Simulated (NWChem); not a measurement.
## Single-point calculation of CO2

CO2, multiplicity 3, computed with M06-2X/cc-pVTZ, UKS (NWChem 7.3.0).

The geometry is that of the parent species in another charge or spin state. The geometry comes from this level: PBE0-D4/def2-TZVP.

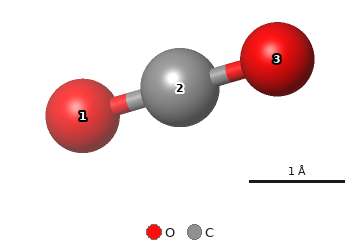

**Figure 1.** The structure as given in the input (ball-and-stick view, seen at a tilt; atoms are numbered from 1 in the order of the input).

Input file
```
start struct
memory 2200 mb
geometry units angstrom noautosym nocenter noautoz
  O      0.371620    -1.091900     0.088230
  C      0.000120     0.000050     0.000070
  O     -0.371750     1.091850    -0.088290
end
basis spherical bse
  O library cc-pVTZ
  C library cc-pVTZ
end
dft
  xc m06-2x
  mult 3
  grid fine
  convergence energy 1e-08
  iterations 100
  mulliken
  noprint "final vectors analysis"
end
task dft
```

Run on 1 thread of Intel Xeon (Granite Rapids), 12 GiB of memory available, shared host.

Run as:
```bash
nwchem struct.nw > struct.out
```

What the program printed
```
Northwest Computational Chemistry Package (NWChem) 7.3.0
             --------------------------------------------------------

           Job information
           ---------------

    nwchem branch   = 7.3.0
    use scalapack   = T
    input           = struct.nw
    prefix          = struct.
    data base       = ./struct.db
    status          = startup
    nproc           =        1

           Memory information
           ------------------

    heap     =     72089598 doubles =      550.0 Mbytes
    stack    =     72089595 doubles =      550.0 Mbytes
    global   =    144179200 doubles =     1100.0 Mbytes (distinct from heap & stack)
    total    =    288358393 doubles =     2200.0 Mbytes
    verify   = yes
    hardfail = no

           Directory information
           ---------------------

  0 permanent = .
  0 scratch   = .

                                NWChem Input Module
                                -------------------

 Scaling coordinates for geometry "geometry" by  1.889725989
 (inverse scale =  0.529177249)

                             Geometry "geometry" -> ""
                             -------------------------

 Output coordinates in angstroms (scale by  1.889725989 to convert to a.u.)

  No.       Tag          Charge          X              Y              Z
 ---- ---------------- ---------- -------------- -------------- --------------
    1 O                    8.0000     0.37162000    -1.09190000     0.08823000
    2 C                    6.0000     0.00012000     0.00005000     0.00007000
    3 O                    8.0000    -0.37175000     1.09185000    -0.08829000

      Atomic Mass
      -----------

      O                 15.994910
      C                 12.000000

 Effective nuclear repulsion energy (a.u.)      58.5547160906

            Nuclear Dipole moment (a.u.)
            ----------------------------
        X                 Y               Z
 ---------------- ---------------- ----------------
    -0.0006047123    -0.0001889726    -0.0001133836

            XYZ format geometry
            -------------------
     3
 geometry
 O                     0.37162000    -1.09190000     0.08823000
 C                     0.00012000     0.00005000     0.00007000
 O                    -0.37175000     1.09185000    -0.08829000

 ==============================================================================
                                internuclear distances
 ------------------------------------------------------------------------------
       center one      |      center two      | atomic units |  angstroms
 ------------------------------------------------------------------------------
    2 C                |   1 O                |     2.18600  |     1.15678
    3 O                |   2 C                |     2.18598  |     1.15677
 ------------------------------------------------------------------------------
                         number of included internuclear distances:          2
 ==============================================================================

 ==============================================================================
                                 internuclear angles
 ------------------------------------------------------------------------------
        center 1       |       center 2       |       center 3       |  degrees
 ------------------------------------------------------------------------------
    1 O                |   2 C                |   3 O                |   179.98
 ------------------------------------------------------------------------------
                            number of included internuclear angles:          1
 ==============================================================================

                      Basis "ao basis" -> "" (spherical)
                      -----
  [basis functions not shown]

 Summary of "ao basis" -> "" (spherical)
 ------------------------------------------------------------------------------
       Tag                 Description            Shells   Functions and Types
 ---------------- ------------------------------  ------  ---------------------
 O                          cc-pVTZ                 10       30   4s3p2d1f
 C                          cc-pVTZ                 10       30   4s3p2d1f

                                 NWChem DFT Module
                                 -----------------

 Summary of "ao basis" -> "ao basis" (spherical)
 ------------------------------------------------------------------------------
       Tag                 Description            Shells   Functions and Types
 ---------------- ------------------------------  ------  ---------------------
 O                          cc-pVTZ                 10       30   4s3p2d1f
 C                          cc-pVTZ                 10       30   4s3p2d1f

  Caching 1-el integrals
  itol2e modified to match energy
  convergence criterion.
  tol_rho modified to match energy
  convergence criterion.

            General Information
            -------------------
          SCF calculation type: DFT
          Wavefunction type:  spin polarized.
          No. of atoms     :     3
          No. of electrons :    22
           Alpha electrons :    12
            Beta electrons :    10
          Charge           :     0
          Spin multiplicity:     3
          Use of symmetry is: off; symmetry adaption is: off
          Maximum number of iterations: 100
          AO basis - number of functions:    90
                     number of shells:    30
          Convergence on energy requested:  1.00D-08
          Convergence on density requested:  1.00D-05
          Convergence on gradient requested:  5.00D-04

              XC Information
              --------------
                       M06-2X Method XC Functional
                     Hartree-Fock (Exact) Exchange  0.540
                        M06-2X Exchange Functional  1.000
                      M06-2X Correlation Potential  1.000

             Grid Information
             ----------------
          Grid used for XC integration:  fine
          Radial quadrature: Mura-Knowles
          Angular quadrature: Lebedev.
          Tag              B.-S. Rad. Rad. Pts. Rad. Cut. Ang. Pts.
          ---              ---------- --------- --------- ---------
          O                   0.60       70           7.0       590
          C                   0.70       70           6.0       590
          Grid pruning is: on
          Number of quadrature shells:   210
          Spatial weights used:  Erf1

          Convergence Information
          -----------------------
          Convergence aids based upon iterative change in
          total energy or number of iterations.
          Levelshifting, if invoked, occurs when the
          HOMO/LUMO gap drops below (HL_TOL):  1.00D-02
          DIIS, if invoked, will attempt to extrapolate
          using up to (NFOCK): 10 stored Fock matrices.

                    Damping( 0%)  Levelshifting(0.5)       DIIS
                  --------------- ------------------- ---------------
          dE  on:    start            ASAP                start
          dE off:    2 iters        100 iters           100 iters

      Screening Tolerance Information
      -------------------------------
          Density screening/tol_rho:  1.00D-11
          AO Gaussian exp screening on grid/accAOfunc:  18
          CD Gaussian exp screening on grid/accCDfunc:  20
          XC Gaussian exp screening on grid/accXCfunc:  20
          Schwarz screening/accCoul:  1.00D-09

      Superposition of Atomic Density Guess
      -------------------------------------

 Sum of atomic energies:        -187.23183638

      Non-variational initial energy
      ------------------------------

 Total energy =    -188.310875
 1-e energy   =    -372.278038
 2-e energy   =     125.412448
 HOMO         =      -0.479216
 LUMO         =       0.118639

   Time after variat. SCF:      0.2

     ---------------------------------------------
      Total Density - Mulliken Population Analysis
     ---------------------------------------------

    Atom       Charge   Shell Charges
 -----------   ------   -------------------------------------------------------
    1 O    8     7.84   1.95  0.26  1.07  0.28  1.21  2.07  0.98  0.00  0.02  0.00
    2 C    6     6.32   1.95  0.19  0.81  1.64  0.58  0.87  0.24  0.07 -0.06  0.03
    3 O    8     7.84   1.95  0.26  1.07  0.28  1.21  2.07  0.98  0.00  0.02  0.00

     --------------------------------------------
      Spin Density - Mulliken Population Analysis
     --------------------------------------------

    Atom       Charge   Shell Charges
 -----------   ------   -------------------------------------------------------
    1 O    8     0.28  -0.00  0.01  0.03 -0.24  0.16  0.26  0.05  0.00 -0.00  0.00
    2 C    6     1.45  -0.00  0.00  0.07  1.47  0.00  0.00  0.00  0.04 -0.13 -0.00
    3 O    8     0.28  -0.00  0.01  0.03 -0.24  0.16  0.26  0.05  0.00 -0.00  0.00
   Time prior to 1st pass:      0.2

 Grid_pts file          = ./struct.gridpts.0
 Record size in doubles =  12289        No. of grid_pts per rec  =   3070
 Max. records in memory =     46        Max. recs in file   = *********

           Memory utilization after 1st SCF pass:
           Heap Space remaining (MW):       37.97            37966758
          Stack Space remaining (MW):       72.09            72088740

   convergence    iter        energy       DeltaE   RMS-Dens  Diis-err    time
 ---------------- ----- ----------------- --------- --------- ---------  ------
 d= 0,ls=0.0,diis     1   -188.1573976135 -2.47D+02  4.56D-02  1.74D-01     1.3
                                                     2.76D-03  1.62D-01
 d= 0,ls=0.0,diis     2   -188.1819808665 -2.46D-02  1.15D-02  1.66D-01     2.3
                                                     1.21D-03  1.28D-01
 d= 0,ls=0.0,diis     3   -188.2331914137 -5.12D-02  2.52D-03  5.21D-03     3.3
                                                     3.48D-04  8.11D-03
 d= 0,ls=0.0,diis     4   -188.2354542223 -2.26D-03  1.17D-03  1.08D-03     4.3
                                                     1.20D-04  4.18D-04
 d= 0,ls=0.0,diis     5   -188.2359422963 -4.88D-04  1.53D-03  5.71D-05     5.4
                                                     6.21D-05  4.47D-05
  Resetting Diis
 d= 0,ls=0.0,diis     6   -188.2362719054 -3.30D-04  2.86D-04  7.25D-05     6.4
                                                     4.53D-06  2.76D-05
 d= 0,ls=0.0,diis     7   -188.2362124116  5.95D-05  1.71D-03  6.48D-05     7.5
                                                     2.74D-05  2.38D-05
 d= 0,ls=0.0,diis     8   -188.2366176033 -4.05D-04  3.98D-03  1.23D-04     8.5
                                                     6.69D-05  5.16D-05
 d= 0,ls=0.0,diis     9   -188.2358469126  7.71D-04  1.56D-03  3.06D-05     9.6
                                                     2.88D-05  1.74D-05
 d= 0,ls=0.0,diis    10   -188.2356987644  1.48D-04  3.46D-04  2.34D-05    10.6
                                                     7.53D-06  3.66D-06
 d= 0,ls=0.0,diis    11   -188.2356768195  2.19D-05  1.15D-03  1.75D-05    11.6
                                                     2.43D-05  3.04D-06
 d= 0,ls=0.0,diis    12   -188.2356227715  5.40D-05  1.51D-03  9.49D-06    12.7
                                                     3.14D-05  4.34D-06
 d= 0,ls=0.0,diis    13   -188.2355984409  2.43D-05  3.51D-04  2.30D-06    13.7
                                                     6.79D-06  9.38D-07
 d= 0,ls=0.0,diis    14   -188.2356003772 -1.94D-06  2.61D-04  2.46D-07    14.8
                                                     3.22D-06  7.99D-08
 d= 0,ls=0.0,diis    15   -188.2355999322  4.45D-07  7.69D-05  3.04D-07    15.8
                                                     1.40D-06  7.45D-08
 d= 0,ls=0.0,diis    16   -188.2355999829 -5.07D-08  6.97D-05  4.12D-08    16.8
                                                     1.35D-06  1.49D-08
 d= 0,ls=0.0,diis    17   -188.2355999687  1.41D-08  3.25D-05  2.75D-08    17.9
                                                     6.90D-07  9.42D-09
 d= 0,ls=0.0,diis    18   -188.2356000096 -4.09D-08  7.17D-06  1.71D-08    18.9
                                                     1.55D-07  8.02D-09
 d= 0,ls=0.0,diis    19   -188.2355999884  2.12D-08  2.37D-04  1.65D-08    20.0
                                                     4.95D-06  7.76D-09
 d= 0,ls=0.0,diis    20   -188.2355994401  5.48D-07  1.66D-04  4.31D-09    21.0
                                                     3.50D-06  2.06D-09
 d= 0,ls=0.0,diis    21   -188.2355992995  1.41D-07  2.51D-05  9.13D-10    22.1
                                                     5.23D-07  4.60D-10
 d= 0,ls=0.0,diis    22   -188.2355992936  5.96D-09  9.99D-06  3.27D-10    23.1
                                                     2.18D-07  2.37D-10

         Total DFT energy =     -188.235599293553
      One electron energy =     -371.389242987370
           Coulomb energy =      146.962043448579
    Exchange-Corr. energy =      -22.363115845349
 Nuclear repulsion energy =       58.554716090587

 Numeric. integr. density =       22.000000015980

     Total iterative time =     22.9s

     ---------------------------------------------
      Total Density - Mulliken Population Analysis
     ---------------------------------------------

    Atom       Charge   Shell Charges
 -----------   ------   -------------------------------------------------------
    1 O    8     7.63   1.95  0.27  1.06  0.30  1.24  1.97  0.81  0.01  0.03  0.00
    2 C    6     6.74   1.96  0.20  0.79  1.52  0.80  1.07  0.24  0.08  0.06  0.03
    3 O    8     7.63   1.95  0.27  1.06  0.30  1.24  1.97  0.81  0.01  0.03  0.00

     --------------------------------------------
      Spin Density - Mulliken Population Analysis
     --------------------------------------------

    Atom       Charge   Shell Charges
 -----------   ------   -------------------------------------------------------
    1 O    8     0.38  -0.00  0.02  0.03 -0.21  0.23  0.31  0.01  0.00 -0.00 -0.00
    2 C    6     1.23  -0.00 -0.00  0.04  1.41 -0.07 -0.09 -0.05  0.04 -0.06  0.00
    3 O    8     0.38  -0.00  0.02  0.03 -0.21  0.23  0.31  0.01  0.00 -0.00 -0.00

     -------------------------------------------
      Total Density - Lowdin Population Analysis
     -------------------------------------------

    Atom       Charge   Shell Charges
 -----------   ------   -------------------------------------------------------
    1 O    8     7.49   1.58  0.50  0.85  0.48  1.20  1.82  0.98  0.00  0.06  0.01
    2 C    6     7.01   1.59  0.37  0.60  0.75  0.74  1.22  0.58  0.15  0.88  0.14
    3 O    8     7.49   1.58  0.50  0.85  0.48  1.20  1.82  0.98  0.00  0.06  0.01

     ------------------------------------------
      Spin Density - Lowdin Population Analysis
     ------------------------------------------

    Atom       Charge   Shell Charges
 -----------   ------   -------------------------------------------------------
    1 O    8     0.60   0.00  0.02  0.02  0.01  0.23  0.25  0.07  0.00 -0.01 -0.00
    2 C    6     0.81   0.00 -0.00  0.00  0.51 -0.06 -0.06 -0.03  0.07  0.36  0.01
    3 O    8     0.60   0.00  0.02  0.02  0.01  0.23  0.25  0.07  0.00 -0.01 -0.00

   alpha - beta orbital overlaps
   -----------------------------

   alpha      1      2      3      4      5      6      7      8      9     10
    beta      1      2      3      4      5      6      7      9      8     11
 overlap   1.000  1.000  1.000  1.000  1.000  1.000  1.000  0.988  1.000  0.997

   alpha     11     12     13     14     15     16     17     18     19     20
    beta     10     12     14     13     15     16     17     18     19     20
 overlap   1.000  0.963  0.984  0.997  0.998  0.996  0.995  0.961  1.000  0.997

   alpha     21     22     23     24     25     26     27     28     29     30
    beta     21     22     23     24     25     26     27     29     28     30
 overlap   1.000  0.998  1.000  1.000  0.994  0.996  0.999  0.999  1.000  0.996

   alpha     31     32     33     34     35     36     37     38     39     40
    beta     31     32     33     35     34     36     37     38     39     40
 overlap   0.996  1.000  0.998  0.989  1.000  0.989  0.997  1.000  0.999  0.997

   alpha     41     42     43     44     45     46     47     48     49     50
    beta     41     42     43     44     45     46     47     48     49     51
 overlap   1.000  0.999  1.000  1.000  1.000  1.000  1.000  0.999  0.999  1.000

   alpha     51     52     53     54     55     56     57     58     59     60
    beta     50     53     52     55     54     56     59     58     57     61
 overlap   1.000  1.000  1.000  0.998  1.000  0.999  0.999  1.000  0.999  0.998

   alpha     61     62     63     64     65     66     67     68     69     70
    beta     60     62     63     65     64     67     66     69     68     70
 overlap   1.000  0.999  0.999  1.000  1.000  1.000  1.000  1.000  1.000  0.994

   alpha     71     72     73     74     75     76     77     78     79     80
    beta     71     72     74     73     75     77     76     78     80     79
 overlap   0.998  0.995  0.999  1.000  0.998  1.000  0.994  0.994  1.000  1.000

   alpha     81     82     83     84     85     86     87     88     89     90
    beta     81     82     84     83     85     87     86     88     89     90
 overlap   0.997  0.998  0.999  1.000  1.000  1.000  1.000  1.000  1.000  1.000

     --------------------------
     Expectation value of S2:
     --------------------------
      <S2> =      2.0261 (Exact =     2.0000)

 center of mass
 --------------
 x =  -0.00002746 y =  -0.00000858 z =  -0.00000514

 moments of inertia (a.u.)
 ------------------
         137.083057516807          46.361493818580          -3.747559118097
          46.361493818580          16.671802494791          11.008960263985
          -3.747559118097          11.008960263985         151.975075340664

     Multipole analysis of the density
     ---------------------------------

     L   x y z        total         alpha         beta         nuclear
     -   - - -        -----         -----         ----         -------
     0   0 0 0     -0.000000    -12.000000    -10.000000     22.000000

     1   1 0 0      0.003894      0.005236     -0.000737     -0.000605
     1   0 1 0      0.001417      0.001947     -0.000341     -0.000189
     1   0 0 1      0.001103      0.001479     -0.000263     -0.000113

     2   2 0 0    -12.733447    -12.449391     -8.177522      7.893466
     2   1 1 0     -0.080736     12.194362     10.913025    -23.188124
     2   1 0 1      0.300349     -1.001737     -0.572290      1.874376
     2   0 2 0    -12.448006    -44.125031    -36.441227     68.118253
     2   0 1 1      0.054820      2.891626      2.669425     -5.506232
     2   0 0 2    -13.011618     -8.518632     -4.938074      0.445088

 Task  times  cpu:       23.1s     wall:       23.1s
 Total times  cpu:       23.1s     wall:       23.1s
```

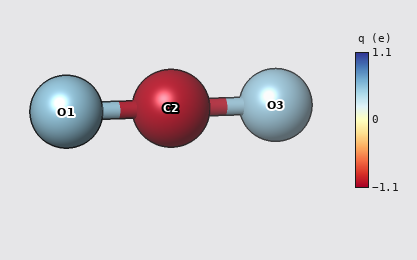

**Figure 2.** Löwdin charges, as the colour of each atom (ball-and-stick view, seen at a tilt; atoms are numbered from 1 in the order of the input). By element: O +0.51 and C −1.01 e.

Results in brief

```csv
quantity,value
outcome,converged
total energy,−188.235599 hartree
basis functions,90
⟨S²⟩,2.026
dipole moment,0.01 D
wall time,24 s
peak memory,0.12 GiB
```
